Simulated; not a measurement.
## The 1T-CdF2 bilayer (AA) between two gates

Aim: screening and gap of the neutral 1T-CdF2 bilayer (AA) between oppositely charged gates.

Main program and level: unnamed code; plane-wave DFT, PBE-D3(BJ), built-in PAW, in the first sound run; inputs show where later runs differ.

## 1. The starting structure

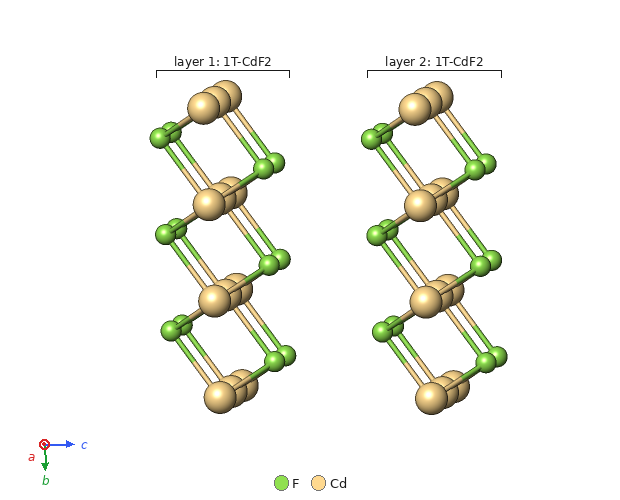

The starting structure, seen from the side, with the c axis across the page (fluorine green, cadmium orange). 2×3×1 cells are drawn. Some periodic images of atoms are drawn too.

The cell holds 6 atoms: 4 F and 2 Cd. Its edges and angles: a = 2.723 Å, b = 2.723 Å, c = 45.768 Å, α = 90.0°, β = 90.0°, γ = 120.0°. Regions: layer 1: 1T-CdF2, 3 atoms (2 F and 1 Cd); layer 2: 1T-CdF2, 3 atoms (2 F and 1 Cd). Vacuum lies along c.

## 2. Relaxing the slab

The starting cell is a guess, so the in-plane lattice and the atoms are relaxed first, with the slab cut off from its images along the normal.

File input.yaml:

```yaml
crystal:
  lattice:
    - [2.723288, 0.0, 0.0]
    - [-1.361644, 2.3584365898, 0.0]
    - [0.0, 0.0, 45.7676157907]
  atoms:
    - { symbol: F, position: [0.6666666667, 0.3333333333, 0.4195106009] }
    - { symbol: Cd, position: [0.0, 0.0, 0.4450068809] }
    - { symbol: F, position: [0.3333333333, 0.6666666667, 0.4705031609] }
    - { symbol: F, position: [0.6666666667, 0.3333333333, 0.5294968391] }
    - { symbol: Cd, position: [0.0, 0.0, 0.5549931191] }
    - { symbol: F, position: [0.3333333333, 0.6666666667, 0.5804893991] }
  periodic: [true, true, false]
kpoints:
  mp_grid: { grid: [12, 12, 1] }
hamiltonian:
  xc: pbe
  dispersion: d3bj
scf:
  occupations: { method: fermi_dirac, width: 0.05 }
  convergence: { dr2_threshold: 1.0e-09 }
relax:
  f_tol: 0.004
  max_steps: 90
  cell: {}
output:
  write_potential: true
  write_density: true
  volumetric_format: npy
```

Command:

```console
$ dft run input.yaml --threads 4 --pin off --max-ram 6144MiB --backend cpu --events-out ev --progress --plain --runs-dir out
```

Numbers of over 12 decimals in the logs are rounded to 6 here.

Log:

```text
Warning: relax.cell: scf.convergence.dr2_threshold = 1e-9 eV is looser than the 1.98916516251e-10 eV advised for a relaxation that steers and ends on the stress (1e-10 eV for each atom of the cell: 6, times the square of relax.cell.stress_2d_tol = 0.05 N/m over 17.4 Å (the atoms' height at the walk's start and 5 Å past either face), 2.879e-2 GPa, over a crystal's default 0.05). What an SCF threshold leaves in a stress goes as its square root, and in the free energy as the threshold itself, and one threshold admits the most on a small cell: [figures from the program's tests cut] Set scf.convergence.dr2_threshold to 1.98916516251e-10 eV or tighter. [rest of the remark cut]
Engine: dft, aarch64-unknown-linux-gnu
Pseudopotentials: kind: paw
Pseudopotential: F, paw, valence charge 7, recommended cutoff 420 eV (normal), F.paw
Pseudopotential: Cd, paw, valence charge 20, recommended cutoff 420 eV (normal), Cd.paw
Functional definition: PBE
  parameter kappa = 0.804
  parameter beta = 0.066725
  exchange = pbe_x(kappa = kappa, mu = beta*pi^2/3)
  correlation = pbe_c(beta = beta)
Crystal: 6 atoms, lattice volume = 293.952 Å³
Basis set: ecut = 420 eV, 5763 PW (Γ), exchange–correlation on 40×40×640 points (8 copies of the dense FFT grid, shifted against one another)
Bands: 41, of which v1, the nominal top of the filled ones, is band 34 counted from 1 (33 counted from 0)
Symmetry: 12 space group operations
Space group: P-3m1 (ITA 164), of the structure as read, at distance tolerance 6.6e-5 Å
k-points: 19 of 144
Non-local potential: F, projectors of the file, l = 0: 2, l = 1: 2, l = 2: 1
Non-local potential: Cd, projectors of the file, l = 0: 3, l = 1: 2, l = 2: 2, l = 3: 1
PAW form: soft (Blöchl's): semilocal exchange-correlation on the pseudo side does not see the compensation charge
PAW one-centre angular grid: F, 110 points (default); XC on 64 Gauss nodes
PAW one-centre angular grid: Cd, 590 points (default); XC on 64 Gauss nodes
Initial density: superposition of atomic densities (neutral atoms: chi_scale 0, normalization atom), corrected by the library's trained network
Initial wavefunctions: pseudopotential atomic-orbital guess
Functional: x = pbe(κ = 0.804, μ = 0.219515), c = pbe(β = 0.066725)
SCF iter   1: F=—  HF=-19735.085198 eV  |F-HF|=—  |Δ(HF+E_count)|=         —  Δρ=4.27e-3  dr2=4.72e-2  ethr=1.77e-3  ⟨swp⟩=16.8  Hψ=6358  notcnv=0  defer=12
preconditioner: auto → Resta (q_TF=auto, 2.138 Å⁻¹)  ε∞=1.8  [insulator: Δε(μ)=4.197 eV  Ē_g=17.520 eV  σ=0.050 eV  W_gap=1.00  n_scr=30 (ndim 8)  ℏωp=15.6 eV  f_vac=0.782  D(μ)=0.00/eV (n_scr^D=0)  ε∞_Penn≈1.8  vacuum switching on, ρ_ref=2.2e-2 e/Å³]
SCF iter   2: F=—  HF=-19735.073048 eV  |F-HF|=—  |Δ(HF+E_count)|=   1.21e-2  Δρ=1.91e-3  dr2=6.01e-3  ethr=6.94e-5  ⟨swp⟩=4.5  Hψ=2092  notcnv=0  defer=31
SCF iter   3: F=—  HF=-19735.071433 eV  |F-HF|=—  |Δ(HF+E_count)|=   1.62e-3  Δρ=5.90e-4  dr2=1.12e-3  ethr=8.83e-6  ⟨swp⟩=3.8  Hψ=1856  notcnv=0  defer=31
SCF iter   4: F=—  HF=-19735.071432 eV  |F-HF|=—  |Δ(HF+E_count)|=   4.56e-7  Δρ=1.90e-4  dr2=9.97e-5  ethr=1.64e-6  ⟨swp⟩=4.1  Hψ=1571  notcnv=0  defer=32
SCF iter   5: F=—  HF=-19735.071418 eV  |F-HF|=—  |Δ(HF+E_count)|=   1.43e-5  Δρ=5.14e-5  dr2=8.26e-6  ethr=1.47e-7  ⟨swp⟩=4.5  Hψ=2073  notcnv=0  defer=32
SCF iter   6: F=—  HF=-19735.071397 eV  |F-HF|=—  |Δ(HF+E_count)|=   2.14e-5  Δρ=2.16e-5  dr2=1.00e-6  ethr=1.22e-8  ⟨swp⟩=3.7  Hψ=1826  notcnv=0  defer=33
SCF iter   7: F=—  HF=-19735.071504 eV  |F-HF|=—  |Δ(HF+E_count)|=   1.08e-4  Δρ=5.79e-6  dr2=9.96e-8  ethr=1.47e-9  ⟨swp⟩=3.6  Hψ=1897  notcnv=0  defer=36
SCF iter   8: F=—  HF=-19735.071504 eV  |F-HF|=—  |Δ(HF+E_count)|=   4.43e-8  Δρ=2.36e-6  dr2=1.70e-8  ethr=1.46e-10  ⟨swp⟩=3.1  Hψ=1626  notcnv=0  defer=36
SCF iter   9: F=-19735.071504 eV  HF=-19735.071504 eV  |F-HF|=4.15e-10  |Δ(HF+E_count)|=   2.11e-9  Δρ=3.97e-7  dr2=5.55e-10  ethr=1.47e-12  ⟨swp⟩=11.4  Hψ=7612  notcnv=0
SCF 1 converged in 9 iterations: F = -19735.071504 eV  dr2 = 5.55e-10
  greatest PAW one-centre occupation: 1.002 electrons in one spin orbital (limit 2), on the Cd atom at site 4 (counted from 0), in its partial waves of l = 1
relax step   1: F+E_penalty+E_count = -19735.07150435 eV  Δ(F+E_penalty+E_count) = +0.000e0 eV  max|allowed force component| = 7.137e0 eV/Å  Δτ_max = 0.0000 Å  P = +119.402 N/m  Ω = 293.952 Å³  fix = [c, alpha, beta]  reactions: c +0.000 N/m  (9 SCF iters, accepted)
Crystal: 6 atoms, lattice volume = 323.276 Å³
Basis set: ecut = 420 eV, 6345 PW (Γ), exchange–correlation on 40×40×640 points (8 copies of the dense FFT grid, shifted against one another)
Initial density: handed on by an earlier stage of this run
Initial wavefunctions: those handed on with the density
iter 1 solved again at ethr=7.01e-4 eV; its pass at ethr=3.10e-3 eV (dr2=4.76e-1 eV) is discarded
SCF iter   1: F=—  HF=-19740.644293 eV  |F-HF|=—  |Δ(HF+E_count)|=         —  Δρ=1.50e-2  dr2=4.75e-1  ethr=7.01e-4  ⟨swp⟩=3.2  Hψ=5819  notcnv=0  defer=2
preconditioner: auto → Resta (q_TF=auto, 2.104 Å⁻¹)  ε∞=1.8  [insulator: Δε(μ)=3.668 eV  Ē_g=16.359 eV  σ=0.050 eV  W_gap=1.00  n_scr=30 (ndim 8)  ℏωp=14.9 eV  f_vac=0.782  D(μ)=0.00/eV (n_scr^D=0)  ε∞_Penn≈1.8  vacuum switching on, ρ_ref=1.9e-2 e/Å³]
SCF iter   2: F=—  HF=-19740.468583 eV  |F-HF|=—  |Δ(HF+E_count)|=   1.76e-1  Δρ=3.56e-3  dr2=4.00e-2  ethr=6.99e-4  ⟨swp⟩=4.2  Hψ=2131  notcnv=0  defer=24
SCF iter   3: F=—  HF=-19740.456712 eV  |F-HF|=—  |Δ(HF+E_count)|=   1.19e-2  Δρ=1.48e-3  dr2=4.40e-3  ethr=5.88e-5  ⟨swp⟩=4.3  Hψ=2009  notcnv=0  defer=30
SCF iter   4: F=—  HF=-19740.456155 eV  |F-HF|=—  |Δ(HF+E_count)|=   5.58e-4  Δρ=4.97e-4  dr2=3.60e-4  ethr=6.47e-6  ⟨swp⟩=3.3  Hψ=1607  notcnv=0  defer=36
SCF iter   5: F=—  HF=-19740.456384 eV  |F-HF|=—  |Δ(HF+E_count)|=   2.29e-4  Δρ=1.51e-4  dr2=4.44e-5  ethr=5.30e-7  ⟨swp⟩=3.2  Hψ=1609  notcnv=0  defer=36
SCF iter   6: F=—  HF=-19740.456448 eV  |F-HF|=—  |Δ(HF+E_count)|=   6.39e-5  Δρ=3.57e-5  dr2=2.98e-6  ethr=6.52e-8  ⟨swp⟩=2.8  Hψ=1570  notcnv=0  defer=36
SCF iter   7: F=—  HF=-19740.456546 eV  |F-HF|=—  |Δ(HF+E_count)|=   9.79e-5  Δρ=1.62e-5  dr2=6.10e-7  ethr=4.39e-9  ⟨swp⟩=3.6  Hψ=1746  notcnv=0  defer=38
SCF iter   8: F=—  HF=-19740.456546 eV  |F-HF|=—  |Δ(HF+E_count)|=   4.36e-8  Δρ=3.64e-6  dr2=2.21e-8  ethr=8.97e-10  ⟨swp⟩=3.5  Hψ=1510  notcnv=0  defer=38
SCF iter   9: F=-19740.456546 eV  HF=-19740.456546 eV  |F-HF|=5.38e-10  |Δ(HF+E_count)|=   2.48e-8  Δρ=7.45e-7  dr2=8.85e-10  ethr=1.47e-12  ⟨swp⟩=10.7  Hψ=7427  notcnv=0
SCF 2 converged in 9 iterations: F = -19740.456546 eV  dr2 = 8.85e-10
[...]
relax step  21: F+E_penalty+E_count = -19744.52245005 eV  Δ(F+E_penalty+E_count) = +8.612e-5 eV  max|allowed force component| = 1.146e-4 eV/Å  Δτ_max = 0.0005 Å  P = -0.000 N/m  Ω = 494.243 Å³  energy of the carried Pulay correction = -1.908e-2 eV  fix = [c, alpha, beta]  reactions: c -0.000 N/m  (5 SCF iters, accepted)
relax step  22: F+E_penalty+E_count = -19744.54385967 eV  Δ(F+E_penalty+E_count) = -2.141e-2 eV  max|allowed force component| = 9.145e-4 eV/Å  Δτ_max = 0.0000 Å  P = +0.165 N/m  Ω = 494.243 Å³  fix = [c, alpha, beta]  reactions: c +0.000 N/m  stress off target by 1.65e-1 N/m on what of the cell is left free  SCF on the basis re-selected at this cell (its energy is not comparable with the rows above)  (6 SCF iters)
relax step  23: F+E_penalty+E_count = -19744.54322380 eV  Δ(F+E_penalty+E_count) = +6.359e-4 eV  max|allowed force component| = 1.213e-4 eV/Å  Δτ_max = 0.0047 Å  P = +0.005 N/m  Ω = 495.443 Å³  energy of the carried Pulay correction = -7.705e-4 eV  fix = [c, alpha, beta]  reactions: c +0.000 N/m  (8 SCF iters, accepted)
iter 1 solved again at ethr=2.96e-6 eV; its pass at ethr=3.10e-3 eV (dr2=2.01e-3 eV) is discarded
SCF iter   1: F=—  HF=-19744.543700 eV  |F-HF|=—  |Δ(HF+E_count)|=         —  Δρ=1.29e-5  dr2=6.87e-8  ethr=2.96e-6  ⟨swp⟩=4.7  Hψ=7199  notcnv=0  defer=1
eigensolver tolerance schedule: the retry pair's looser diagonalisation over-reported the residual by 29301.91 of it (diagonalisation noise at an unbounded share of the residual, at the tolerance the schedule requests for it); recorded, not acted on — ethr = c·dr2/N_el stays at c = 1.0e-1
preconditioner: auto → Resta (q_TF=auto, 1.959 Å⁻¹)  ε∞=1.7  [insulator: Δε(μ)=3.508 eV  Ē_g=14.463 eV  σ=0.050 eV  W_gap=1.00  n_scr=28 (ndim 8)  ℏωp=12.0 eV  f_vac=0.809  D(μ)=0.00/eV (n_scr^D=0)  ε∞_Penn≈1.7  vacuum switching on, ρ_ref=1.5e-2 e/Å³]
SCF iter   2: F=—  HF=-19744.543897 eV  |F-HF|=—  |Δ(HF+E_count)|=   1.97e-4  Δρ=6.62e-6  dr2=2.14e-8  ethr=1.01e-10  ⟨swp⟩=5.1  Hψ=2894  notcnv=0
SCF iter   3: F=—  HF=-19744.543963 eV  |F-HF|=—  |Δ(HF+E_count)|=   6.65e-5  Δρ=2.31e-6  dr2=1.95e-8  ethr=3.15e-11  ⟨swp⟩=3.2  Hψ=1606  notcnv=0
SCF iter   4: F=—  HF=-19744.543966 eV  |F-HF|=—  |Δ(HF+E_count)|=   2.86e-6  Δρ=7.51e-7  dr2=1.27e-9  ethr=2.87e-11  ⟨swp⟩=2.8  Hψ=1364  notcnv=0
iter 5 met the thresholds in force, and the SCF goes on: an eigenvalue changes by 5.41 meV, over its tolerance of 1.03 meV (output.eigenvalues, Limitations)
SCF iter   5: F=-19744.543968 eV  HF=-19744.543968 eV  |F-HF|=4.64e-7  |Δ(HF+E_count)|=   1.52e-6  Δρ=2.08e-7  dr2=9.06e-11  ethr=1.47e-12  ⟨swp⟩=21.2  Hψ=6285  notcnv=0
iter 6 met the thresholds in force, and the SCF goes on: an eigenvalue changes by 9.09 meV, over its tolerance of 1.02 meV (output.eigenvalues, Limitations)
SCF iter   6: F=-19744.543968 eV  HF=-19744.543968 eV  |F-HF|=1.03e-7  |Δ(HF+E_count)|=   3.60e-7  Δρ=1.21e-7  dr2=2.97e-11  ethr=1.00e-12  ⟨swp⟩=11.3  Hψ=4734  notcnv=0
Mixer restart at iter 6: flushing history
SCF iter   7: F=-19744.543968 eV  HF=-19744.543968 eV  |F-HF|=5.46e-11  |Δ(HF+E_count)|=   1.03e-7  Δρ=1.41e-7  dr2=7.84e-11  ethr=1.00e-12  ⟨swp⟩=11.0  Hψ=4850  notcnv=0
SCF 24 converged in 7 iterations: F = -19744.543968 eV  dr2 = 7.84e-11
relax step  24: F+E_penalty+E_count = -19744.54396833 eV  Δ(F+E_penalty+E_count) = -7.445e-4 eV  max|allowed force component| = 9.289e-5 eV/Å  Δτ_max = 0.0000 Å  P = +0.011 N/m  Ω = 495.443 Å³  fix = [c, alpha, beta]  reactions: c +0.000 N/m  stress off target by 1.09e-2 N/m on what of the cell is left free  SCF on the basis re-selected at this cell (its energy is not comparable with the rows above)  (7 SCF iters)
basis re-selected at this cell: Δ(F+E_penalty+E_count) = -7.445e-4 eV, ΔP = +0.006 N/m vs the last step (what re-selecting the basis moved, of the pressure what is left beyond the Pulay correction that the steps carried, after the strain that the cell walked since its last selection, with what the two solves' SCF thresholds leave and, on support functions, any second-order correction that the steps lacked; it is no m [...]
WARN: The output density's exchange-correlation potential varies sharply where the density is thin. Do not read a vacuum level from v_tot or v_xc, or from such a field of the output density. On a cell that repeats whose density bears no net charge and no dipole along the vacuum's axis use v_es (v_loc + v_h of the components); under efield.dipole_correction with no amplitude use v_es + v_field, which holds any externa [...]
SCF converged after 7 iterations
an eigenvalue changed by more than its tolerance at an iteration that met the thresholds in force, so the SCF went on 2 times, its first undamped step at iteration 6: the last check found none over its tolerance
Free energy (F): -19744.543968 eV
Harris-Foulkes:  -19744.543968 eV  (|F-HF|=5.46e-11)
Internal energy: -19744.543968 eV  (E = F + TS)
E sigma→0 (E₀):  -19744.543968 eV
Fermi energy:    -6.942926 eV
--- Per-component energies (eV) ---
  E_band       = -1993.020962
  E_kinetic    = 1833.555650
  E_local      = -351066.870091  (includes V_loc(G=0)·N_el)
  E_nonlocal   = 367.328861
  E_hartree    = 174537.594315
  E_xc         = -669.481782
  E_vxc        = -847.964372  (∫ρ·V_xc dr)
  E_paw        = -8974.570943  (= ΣΔE_a)
  E_vpaw       = -1354.267145  (= ΣTr[D̂ρ^β])
  E_aug_tail   = 0.008265  (compensation charges beyond the density's cutoff)
  E_ewald      = 164228.544563
  E_disp       = -0.652806  (pairwise vdW)
  E_smearing   = -0.000000  (= −TS)
  E_closure    = -0.000000  (closes the sum)
  Σ components = -19744.543968   (vs F -19744.543968, Δ=0.00e0)
--- Forces (eV/Å), atoms counted from 1 ---
  atom   1  F      0.00000000     0.00000000     0.00003918
  atom   2  Cd     0.00000000     0.00000000     0.00001779
  atom   3  F     -0.00000000    -0.00000000    -0.00009289
  atom   4  F      0.00000000     0.00000000     0.00009289
  atom   5  Cd    -0.00000000    -0.00000000    -0.00001779
  atom   6  F      0.00000000    -0.00000000    -0.00003918
  max |Σ_I F_I| component: 2.89e-19 eV/Å
--- 2D stress c σ (N/m, compression-positive) ---
        0.010915       0.000000      -0.000000
        0.000000       0.010915      -0.000000
       -0.000000      -0.000000       0.000000
  P = ½ c Tr σ = 0.0109 N/m
--- Band table (eV; the first three rows and the last of 19) ---
  k-point 0: bands = [... 30 lower, -8.8567, -8.8567, -8.7931, -8.7931, -5.2855, -4.4280, -1.5990 (-1.5990°), -0.6906 (-0.6906°), ... 3 higher]
  k-point 1: bands = [... 30 lower, -8.9386, -8.8932, -8.8753, -8.8076, -5.0681, -4.2612, -1.4610 (-1.4610°), -0.5688 (-0.5688°), ... 3 higher]
  k-point 2: bands = [... 30 lower, -9.1538, -9.0779, -8.9116, -8.8348, -4.4852, -3.7976, -1.0797 (-1.0797°), -0.2247 (-0.2247°), ... 3 higher]
  k-point 18: bands = [... 30 lower, -9.2124, -9.2124, -8.9772, -8.9772, -1.1176, -0.8418, 1.5959, 2.1650, ... 3 higher]
  ° read free of the cell's end (the report's vacuum.weakly_bound_levels)
  °? not known for the slab's own: over its row's bound_up_to_ev there, or no deeper under its free states than its continued_xc_part_ev in size
--- Relaxed structure (20 steps of the walk, 20 accepted, 4 SCFs on fresh bases) ---
  F+E_penalty+E_count = -19744.54396833 eV   max|allowed force component| = 9.289e-5 eV/Å   (the final SCF, on the basis selected at the relaxed cell)
  cell:  # Å, volume = 495.4433 Å³
    - [3.535514, 0.0, 0]
    - [-1.767757, 3.061845, 0]
    - [0, 0, 45.7676157907]
  atoms:
    - { symbol: F, position: [0.666667, 0.333333, 0.431451] }
    - { symbol: Cd, position: [1.042575990461103e-17, 0, 0.453388] }
    - { symbol: F, position: [0.333333, 0.666667, 0.475146] }
    - { symbol: F, position: [0.666667, 0.333333, 0.524854] }
    - { symbol: Cd, position: [-1.0425759904611032e-17, 0, 0.546612] }
    - { symbol: F, position: [0.333333, 0.666667, 0.568549] }
```

Wall time 87 s (4 threads of Arm Neoverse V2, shared host); peak memory 1 GiB.

The steps of the relaxation (22 of 24):

```tsv
step	energy less that of the first step (eV)	largest force component (eV/Å)	volume (Å³)
1	0.0000	7.1369	293.95
2	-5.3850	2.4365	323.28
3	-7.0691	0.8330	354.01
4	-7.6492	0.1388	386.37
5	-7.6677	0.0209	395.47
6	-7.6689	0.0071	394.41
8	-7.6689	0.0006	394.42
9*	-8.4935	0.0221	394.42
10	-8.9565	0.0185	423.60
11	-9.1971	0.0560	458.79
12	-9.2004	0.0199	473.34
13	-9.2057	0.0049	471.49
14	-9.2063	0.0010	471.19
15	-9.2063	0.0002	471.21
16*	-9.4214	0.0042	471.21
17	-9.4527	0.0060	486.27
19	-9.4509	0.0094	494.28
20	-9.4510	0.0044	494.15
21	-9.4509	0.0001	494.24
22*	-9.4724	0.0009	494.24
23	-9.4717	0.0001	495.44
24*	-9.4725	0.0001	495.44
```

Relaxation steps marked * repeat the geometry before them on a plane-wave basis chosen anew for their cell, so energy and pressure can jump there. Other such steps can lie between the rows shown.

The run keeps the 12 symmetry operations that it works with, so distortions that break them were not tested.

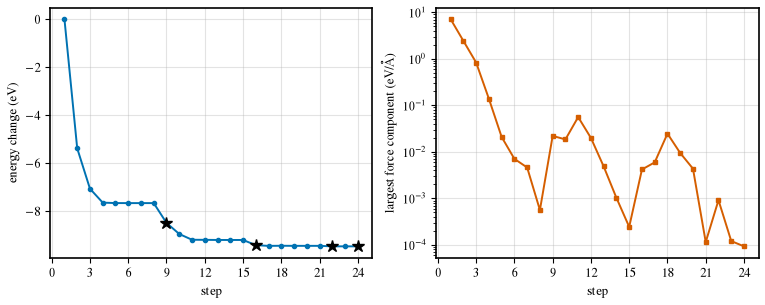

Energy and largest force along the relaxation. Stars mark steps on a basis chosen anew.

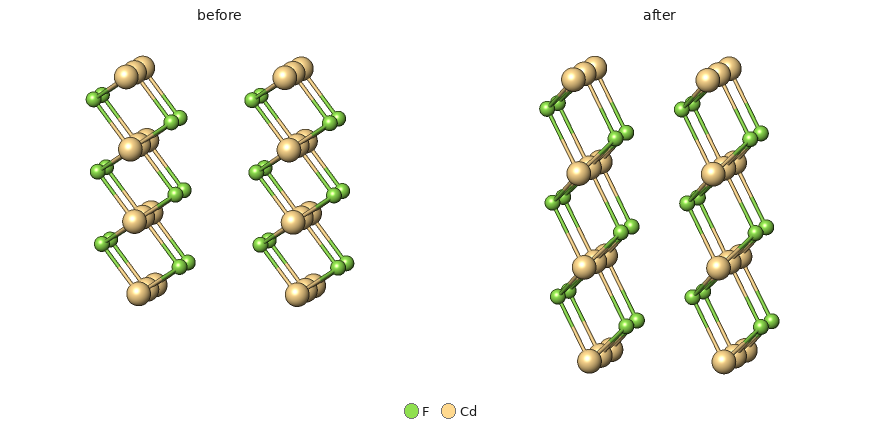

The structure before and after the relaxation, drawn at the same scale.

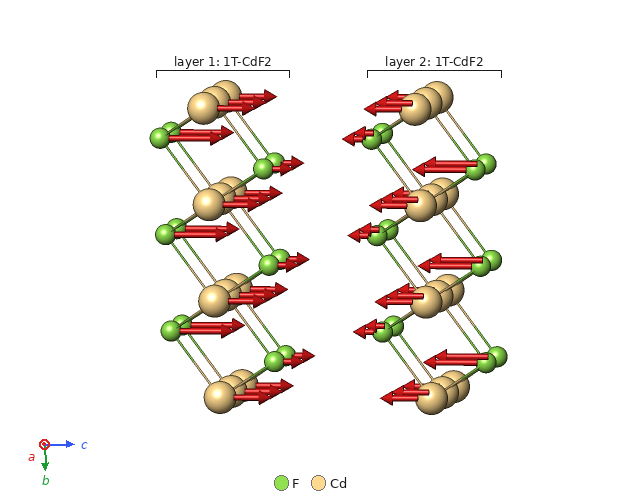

Displacements in the relaxation, exaggerated, measured against the changing cell; the longest in the cell stands for 0.55 Å. 2×3×1 cells are drawn. Some periodic images of atoms are drawn too.

```tsv
cell as run	before	after	change
a (Å)	2.723	3.536	+29.8 %
b (Å)	2.723	3.536	+29.8 %
```

The atoms that moved most (Å, along periodic axes as changes of fractional coordinates times the final cell, across vacuum about the mean position):

```tsv
atom	dx	dy	dz	length
F6	0.000	0.000	-0.546	0.546
F1	0.000	0.000	0.546	0.546
Cd2	0.000	0.000	0.384	0.384
Cd5	0.000	0.000	-0.384	0.384
F3	0.000	0.000	0.212	0.212
F4	0.000	0.000	-0.212	0.212
```

Final coordinates:

```cif
data_structure
_symmetry_space_group_name_H-M 'P 1'
_symmetry_Int_Tables_number 1
_cell_length_a 3.5355
_cell_length_b 3.5355
_cell_length_c 45.7676
_cell_angle_alpha 90.000
_cell_angle_beta 90.000
_cell_angle_gamma 120.000
_cell_volume 495.44
loop_
_atom_site_label
_atom_site_type_symbol
_atom_site_fract_x
_atom_site_fract_y
_atom_site_fract_z
_atom_site_occupancy
F1 F 0.66667 0.33333 0.43145 1
Cd2 Cd 0.00000 0.00000 0.45339 1
F3 F 0.33333 0.66667 0.47515 1
F4 F 0.66667 0.33333 0.52485 1
Cd5 Cd 0.00000 0.00000 0.54661 1
F6 F 0.33333 0.66667 0.56855 1
```

Numbers from this step:

```
gap on the k-mesh : 3.508 eV
```

The lattice constant a goes from 2.723 to 3.536 Å.

(Part 1 of 3 ends here.)

[Logs are printed without paths, hosts, clocks, repeated set-up lines and the standing remarks that a program may print on its own settings, such as how far it seeks lower states.]

[Hosts, paths, dates, database ids (printed as entryN), source tags and the programs' standing remarks are cut or masked in the printed files.]

[Maps of the electrostatic potential energy from the program leave out the sawtooth potential of an applied field or a dipole correction, so their vacuum need not be flat; planar profiles and work functions include it.]
